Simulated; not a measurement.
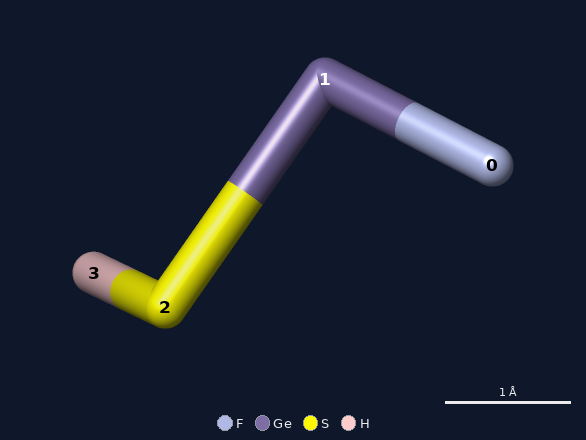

(Drawn from a calculation with the program.)

Starting geometry of the run. Atoms are numbered from 0, in the order of the input.

Input file:

```yaml
crystal:
  periodic: [false, false, false]
  atoms:
    - {symbol: F, position_ang: [-1.910853, 0.471427, 0.574614]}
    - {symbol: Ge, position_ang: [-0.304096, -0.064244, 1.041916]}
    - {symbol: S, position_ang: [0.531545, -0.027429, -1.030755]}
    - {symbol: H, position_ang: [1.379065, -1.036372, -0.761684]}
basis:
  gaussian: {orbitals: def2-TZVP}
hamiltonian: {xc: pbe0, dispersion: d4}
relax: {f_tol: 0.005, max_steps: 200, constraints: [{sites: [0, 1, 2, 3]}]}
```

Result:

```
Error: invalid value for `relax.constraints`: every degree of freedom is frozen — there is nothing to relax (a `cell:` block would make this a fixed-fractional-coordinate cell relaxation)
```

The program refused the input.

The run behind this (4 atoms in its input) lasted 0.05 s of wall time on 2 threads (processor not recorded). The program was a development build.
